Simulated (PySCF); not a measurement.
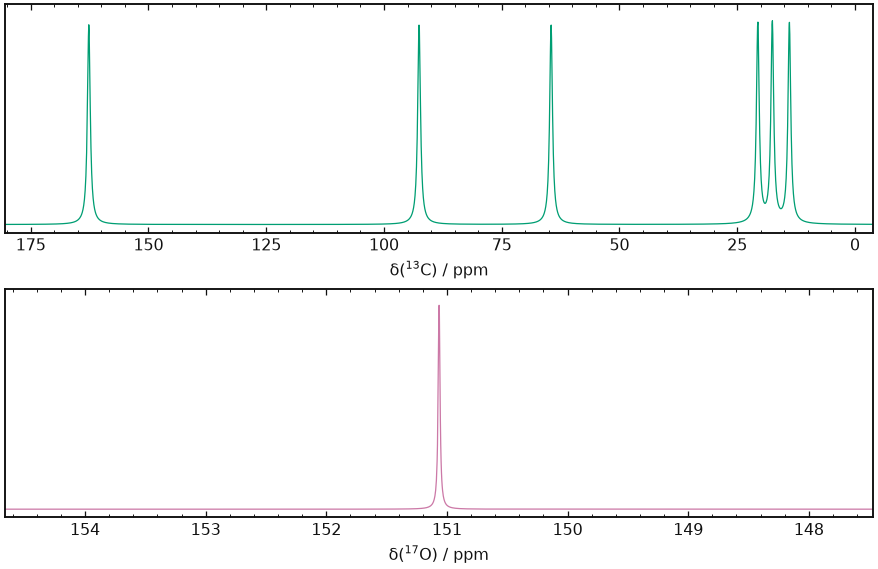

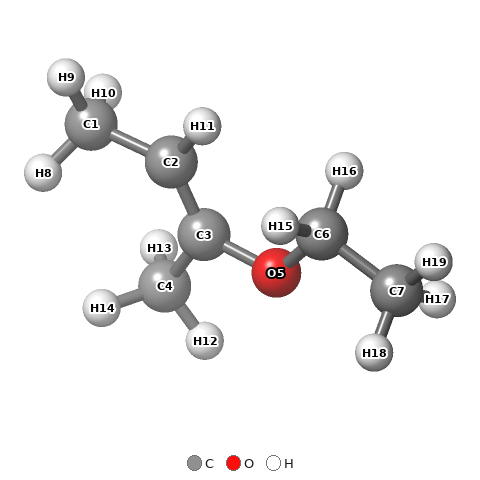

Spectrum and numbered structure of C₆H₁₂O, SMILES C/C=C(\C)OCC. GIAO shifts, PBE0/pcSseg-1, PySCF, at a GFN2-xTB geometry (no frequency check), against TMS for ¹³C and H₂O for ¹⁷O computed at the same level (¹⁷O: a single water molecule, while the usual scale starts at liquid water and gives values some tens of ppm lower). Gas phase, fully decoupled, line heights follow the number of nuclei, widths are arbitrary (no quadrupolar broadening); values of one conformer, averaged over methyl-type rotors and exact or near symmetry; other conformers aren't averaged in.

Question: Assign the ¹³C signals to the numbered atoms.

Answer:
```
δ (ppm)  nuclei  atoms
  162.7       1     C3
   92.5       1     C2
   64.5       1     C6
   20.6       1     C4
   17.5       1     C7
   13.9       1     C1
```

Question: Where does the ¹⁷O line lie?

Answer: At 151.1 ppm (O5).

Caveats: the tight-binding geometry is rougher than a DFT one and adds to the error.

Cost: the PBE0/pcSseg-1 NMR shielding run behind this (19 atoms in its input) needed 22 s of wall time on one thread of Arm Neoverse V1, with a peak memory of 0.9 GiB. The host was shared with other jobs, which can slow a run.
